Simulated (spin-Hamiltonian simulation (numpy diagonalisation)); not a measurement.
# Zero-field µSR signal of a muon near ¹H

Without an applied field, a muon's spin precesses in the fields of nearby nuclear moments. The curve is computed for a muon at rest with two ¹H nuclei 1.67 Å away that it sees at an angle of 113°, averaged over a powder.

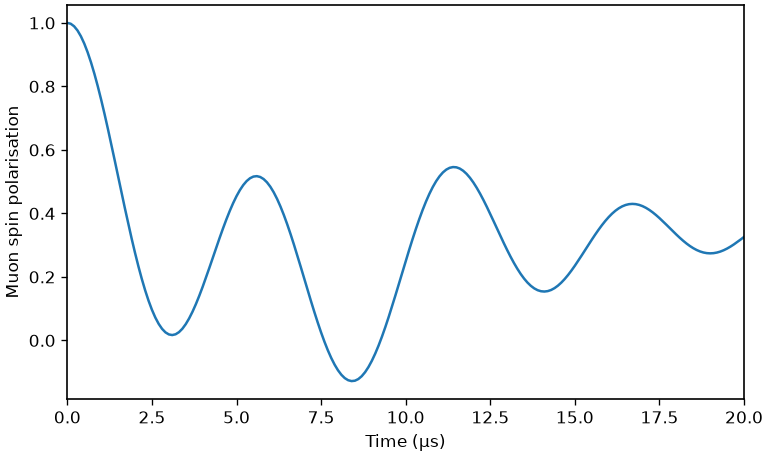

The polarisation first falls to 0.02 at 3.1 µs. Several frequencies overlap in the signal; the strongest parts are near 0.18 and 0.16 MHz. They scale with the dipolar frequency (μ₀/4π) h γ_μ γ_n / r³, 0.082 MHz for the ¹H nuclei, and so with 1/r³: with all distances 1 % longer the oscillation would be about 3 % slower.
